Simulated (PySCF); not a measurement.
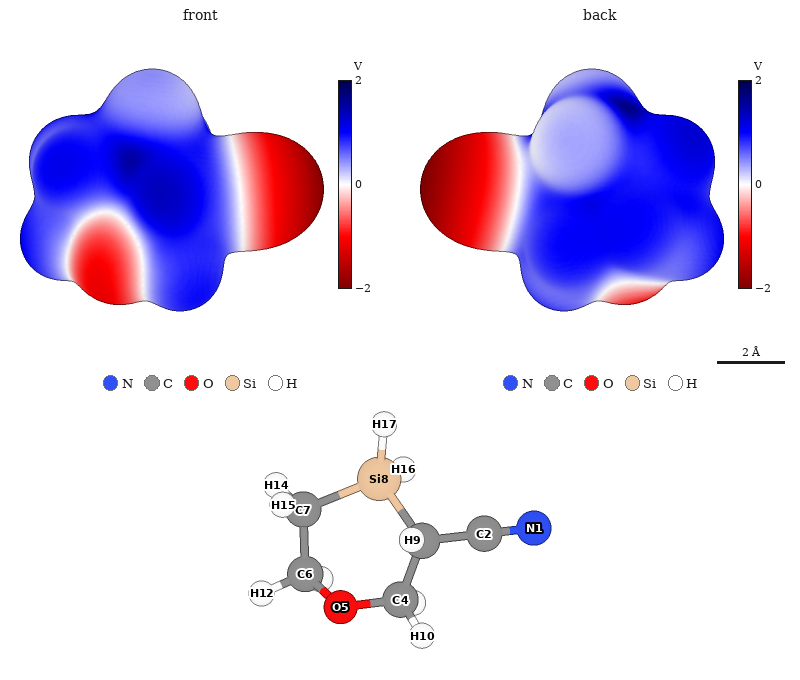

C₅H₉NOSi. The electrostatic potential painted on the density surface at 0.002 e/bohr³, seen from the front and from behind; red is negative and blue positive. The bare structure is drawn below in the same view.

Geometry: PBE0-D3(BJ)/def2-SVP.

The calculation used wB97X-D/def2-SVPD, SCF density, gas phase in PySCF 2.14.0.

```xyz
17

N     3.5350    0.8170   -0.8387
C     2.5333    0.5856   -0.3040
C     1.2651    0.2821    0.3237
C     0.8616   -1.1999    0.1267
O    -0.3533   -1.5046    0.7384
C    -1.4982   -1.0163    0.0836
C    -1.6858    0.4921    0.2528
Si   -0.1440    1.4030   -0.3306
H     1.3563    0.4703    1.4079
H     1.6217   -1.8515    0.5830
H     0.8339   -1.4312   -0.9578
H    -2.3499   -1.5623    0.5171
H    -1.4574   -1.2780   -0.9940
H    -2.5760    0.8311   -0.3018
H    -1.8597    0.7225    1.3172
H    -0.0630    1.4294   -1.8218
H    -0.0184    2.7844    0.2165
```

Q: Where is the surface potential most negative and most positive?

A: The most negative region (about −1.9 V, or −44 kcal/mol for a unit charge) lies over N1, the most positive (about +1.5 V, or +35 kcal/mol for a unit charge) over Si8. N1 is a likely acceptor of a hydrogen bond.

Cost: the TDDFT wB97X-D/def2-SVPD run behind this (17 atoms in its input) took 2.8 min (wall time) on one thread of Intel Xeon at 2.5 GHz, with a peak memory of 1.1 GiB. The host was shared, so the time is rough.
